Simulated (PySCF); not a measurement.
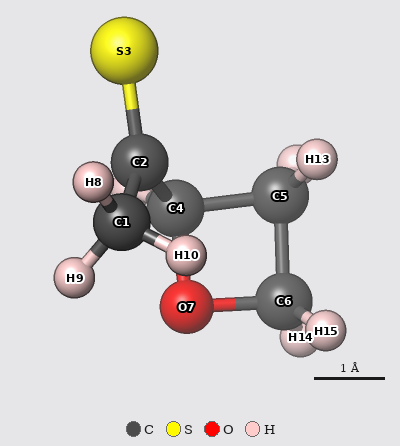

*The structure as given in the input (ball-and-stick view, seen at a tilt; atoms are numbered from 1 in the order of the input).*

**C₅H₈OS: spin–spin coupling calculation**

System: C₅H₈OS.
Method: KT3/pcSseg-0 indirect spin-spin coupling, non-relativistic, gas phase (PySCF 2.14.0).

The geometry comes from this level: GFN2-xTB. Figures and captions count atoms from 1; the log counts them from 0 in places.

Input file:
```
{"job": {"kind": "j", "xc": "KT3", "basis": "pcSseg-0"}, "charge": 0, "multiplicity": 1}
C      2.019819    -0.447598    -0.050963
C      1.085140     0.399526     0.726458
S      1.547868     1.743907     1.511232
C     -0.353963    -0.007440     0.748918
C     -1.290195     0.816873    -0.159712
C     -1.579084    -0.526303    -0.831565
O     -0.658329    -1.203517     0.026851
H      3.039510    -0.084186     0.037657
H      1.950794    -1.477202     0.300902
H      1.719828    -0.456679    -1.099758
H     -0.698701    -0.069502     1.789130
H     -2.127655     1.288372     0.344834
H     -0.775041     1.545185    -0.780908
H     -2.596178    -0.905254    -0.702885
H     -1.288224    -0.608193    -1.882105
```

The first line tells a small driver script what to run in PySCF; the rest is the geometry in Å.

Machine: 1 CPU thread, shared host.

Run as:
```bash
OMP_NUM_THREADS=1 python <driver script> task.json out
```

Log:
```
coarse grid: 13104 points
cycle   1  E = -674.4251042953  dE =  8.047e-01  |g| = 6.966e-01  |ddm| = 4.218e+00
cycle   2  E = -674.0153734130  dE =  4.097e-01  |g| = 1.505e+00  |ddm| = 3.428e+00
cycle   3  E = -674.5151322183  dE = -4.998e-01  |g| = 2.403e-01  |ddm| = 2.697e+00
cycle   4  E = -674.5260703861  dE = -1.094e-02  |g| = 1.408e-01  |ddm| = 5.403e-01
cycle   5  E = -674.5315175736  dE = -5.447e-03  |g| = 5.002e-02  |ddm| = 3.104e-01
cycle   6  E = -674.5322203366  dE = -7.028e-04  |g| = 7.400e-03  |ddm| = 7.829e-02
cycle   7  E = -674.5322331868  dE = -1.285e-05  |g| = 2.431e-03  |ddm| = 1.527e-02
cycle   8  E = -674.5322350784  dE = -1.892e-06  |g| = 3.017e-04  |ddm| = 5.078e-03
final grid: 121976 points
cycle   9  E = -674.5989969377  dE = -2.842e-05  |g| = 7.918e-03  |ddm| = 4.685e-02
cycle  10  E = -674.5989398634  dE =  5.707e-05  |g| = 1.642e-02  |ddm| = 3.321e-02
cycle  11  E = -674.5990067224  dE = -6.686e-05  |g| = 4.413e-03  |ddm| = 2.862e-02
cycle  12  E = -674.5990128884  dE = -6.166e-06  |g| = 8.948e-04  |ddm| = 7.881e-03
cycle  13  E = -674.5990130537  dE = -1.654e-07  |g| = 1.164e-04  |ddm| = 1.206e-03
cycle  14  E = -674.5990130567  dE = -2.962e-09  |g| = 3.743e-05  |ddm| = 2.453e-04
cycle  15  E = -674.5990130571  dE = -4.347e-10  |g| = 5.807e-06  |ddm| = 9.188e-05
```

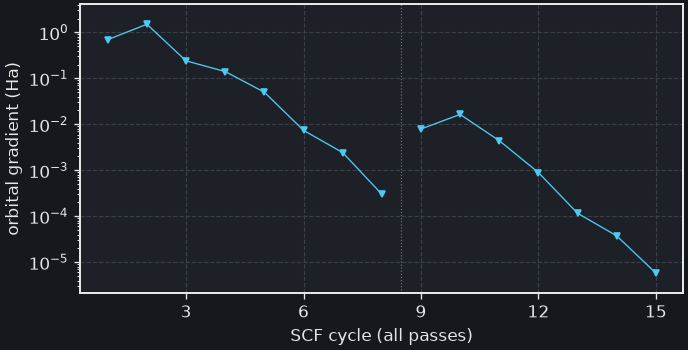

*Convergence of the self-consistent field: orbital gradient against the SCF cycle. The dotted line marks the change from a coarse to the final integration grid.*

The first 8 cycles use a coarse grid, the final grid takes over at cycle 9, and the field converges after 15 cycles in all.

```
converged SCF energy = -674.5990130571

Indirect spin-spin couplings (Hz)
  i      j    bonds     total        FC       PSO       DSO        SD
  0 C    1 C    1     79.226    81.523    -2.570     0.273         -
  0 C    2 S    2      0.625     2.431    -1.797    -0.009         -
  0 C    3 C    2      7.976     8.037    -0.100     0.039         -
  0 C    4 C    3      0.860     0.870     0.015    -0.025         -
  0 C    6 O    3     -1.037    -1.175     0.169    -0.031         -
  0 C    7 H    1    152.561   150.531     1.188     0.842         -
  0 C    8 H    1    140.717   138.518     1.316     0.883         -
  0 C    9 H    1    138.000   135.703     1.392     0.905         -
  0 C   10 H    3      1.229     1.365     0.158    -0.293         -
  0 C   11 H    4     -0.407    -0.233     0.159    -0.333         -
  1 C    2 S    1    -40.005   -22.585   -17.470     0.050         -
  1 C    3 C    1     79.682    81.645    -2.317     0.354         -
  1 C    4 C    2     -8.880    -8.544    -0.399     0.063         -
  1 C    5 C    3      2.968     2.953     0.042    -0.028         -
  1 C    6 O    2     -8.076    -8.854     0.808    -0.030         -
  1 C    7 H    2     -8.166    -7.539    -0.662     0.036         -
  1 C    8 H    2    -14.806   -14.713    -0.197     0.104         -
  1 C    9 H    2    -15.336   -15.280    -0.168     0.112         -
  1 C   10 H    2     -5.704    -5.682    -0.202     0.180         -
  1 C   11 H    3      3.788     3.950     0.033    -0.195         -
  1 C   12 H    3      6.313     5.944     0.003     0.366         -
  1 C   13 H    4      1.485     1.687     0.147    -0.349         -
  1 C   14 H    4     -1.048    -1.002     0.027    -0.073         -
  2 S    3 C    2      0.629     1.773    -1.151     0.006         -
  2 S    4 C    3      3.491     3.661    -0.171     0.001         -
  2 S    7 H    3      0.811     1.674    -0.876     0.014         -
  2 S    8 H    3      4.114     4.688    -0.477    -0.096         -
  2 S    9 H    3      4.422     4.959    -0.451    -0.087         -
  2 S   10 H    3      2.518     2.865    -0.356     0.009         -
  2 S   12 H    4     -0.162    -0.151    -0.043     0.032         -
  3 C    4 C    1     55.222    53.866     1.058     0.297         -
  3 C    5 C    2    -13.849   -13.466    -0.453     0.070         -
  3 C    6 O    1     26.261    28.948    -2.514    -0.173         -
  3 C    7 H    3      6.280     6.490     0.124    -0.335         -
  3 C    8 H    3      1.295     1.234    -0.082     0.144         -
  3 C    9 H    3      1.364     1.344    -0.088     0.108         -
  3 C   10 H    1    179.781   178.139     0.239     1.403         -
  3 C   11 H    2     -7.881    -8.075     0.193     0.001         -
  3 C   12 H    2     -7.834    -8.110     0.232     0.045         -
  3 C   13 H    3      2.451     2.797    -0.024    -0.322         -
  3 C   14 H    3      3.444     3.827    -0.026    -0.357         -
  4 C    5 C    1     55.904    54.643     1.010     0.250         -
  4 C    6 O    2    -11.552   -11.603     0.069    -0.019         -
  4 C    7 H    4     -0.458    -0.300     0.108    -0.266         -
  4 C    8 H    4     -1.920    -1.779     0.110    -0.251         -
  4 C    9 H    4     -2.212    -2.227    -0.059     0.074         -
  4 C   10 H    2    -10.309   -10.552     0.276    -0.033         -
  4 C   11 H    1    158.548   156.634     0.932     0.982         -
  4 C   12 H    1    153.486   151.536     0.912     1.038         -
  4 C   13 H    2     -5.407    -5.506     0.251    -0.153         -
  4 C   14 H    2     -5.939    -6.033     0.243    -0.148         -
  5 C    6 O    1     24.429    27.767    -3.192    -0.147         -
  5 C    9 H    5      0.196     0.126    -0.058     0.129         -
  5 C   10 H    3      2.339     2.652     0.025    -0.338         -
  5 C   11 H    2     -7.376    -7.459     0.223    -0.140         -
  5 C   12 H    2     -7.995    -8.103     0.208    -0.099         -
  5 C   13 H    1    170.618   169.297     0.287     1.034         -
  5 C   14 H    1    169.560   168.225     0.287     1.047         -
  6 O    7 H    4     -2.076    -2.179    -0.047     0.151         -
  6 O    8 H    4     -0.843    -0.719     0.075    -0.200         -
  6 O    9 H    4     -0.416    -0.458     0.194    -0.152         -
  6 O   10 H    2     -9.699    -8.939    -0.789     0.029         -
  6 O   11 H    3      0.321     0.145    -0.042     0.218         -
  6 O   12 H    3      0.641     0.473    -0.021     0.189         -
  6 O   13 H    2     -9.313    -8.401    -0.987     0.075         -
  6 O   14 H    2     -8.904    -8.025    -0.948     0.069         -
  7 H    8 H    2    -13.741   -12.556     1.068    -2.253         -
  7 H    9 H    2    -14.621   -13.502     1.041    -2.160         -
  7 H   10 H    4     -0.924    -0.056     0.654    -1.523         -
  7 H   11 H    5     -0.724     0.048     0.562    -1.335         -
  7 H   13 H    6     -0.806    -0.025     0.564    -1.344         -
  7 H   14 H    6     -0.414     0.009     0.311    -0.733         -
  8 H    9 H    2    -21.612   -20.814     0.943    -1.740         -
  8 H   10 H    4     -1.348    -1.132     0.193    -0.409         -
  8 H   11 H    5     -0.689     0.072     0.600    -1.361         -
  8 H   12 H    5     -0.391     0.125     0.448    -0.965         -
  8 H   13 H    6     -0.731    -0.073     0.411    -1.069         -
  8 H   14 H    6     -0.154     0.074     0.093    -0.321         -
  9 H   10 H    4     -2.919    -1.996     0.747    -1.671         -
  9 H   11 H    5     -0.441     0.204     0.483    -1.128         -
  9 H   12 H    5      0.754     0.187    -0.438     1.005         -
  9 H   13 H    6     -0.538     0.046     0.388    -0.972         -
  9 H   14 H    6      0.769     0.000    -0.601     1.370         -
 10 H   11 H    3      8.478     8.108    -0.170     0.540         -
 10 H   12 H    3      4.021     5.137     0.894    -2.009         -
 10 H   13 H    4     -0.966    -0.467     0.298    -0.798         -
 10 H   14 H    4     -2.147    -0.698     0.981    -2.430         -
 11 H   12 H    2    -13.972   -13.011     1.051    -2.012         -
 11 H   13 H    3      6.681     6.620    -0.067     0.129         -
 11 H   14 H    3      3.688     5.004     0.831    -2.146         -
 12 H   13 H    3      4.050     5.389     0.849    -2.188         -
 12 H   14 H    3      7.365     7.215    -0.132     0.282         -
 13 H   14 H    2    -10.025    -8.955     0.980    -2.050         -
```

Results in brief:

| quantity | value |
| --- | --- |
| outcome | converged |
| total energy | −674.599013 hartree |
| HOMO | −5.25 eV |
| LUMO | −2.92 eV |
| dipole moment | 2.44 D |
| wall time | 12 s |
| peak memory | 0.46 GiB |

Settings chosen away from the usual ones: KT3/pcSseg-0.

Hardware used: one thread of Arm Neoverse V1. The machine was shared with other jobs.
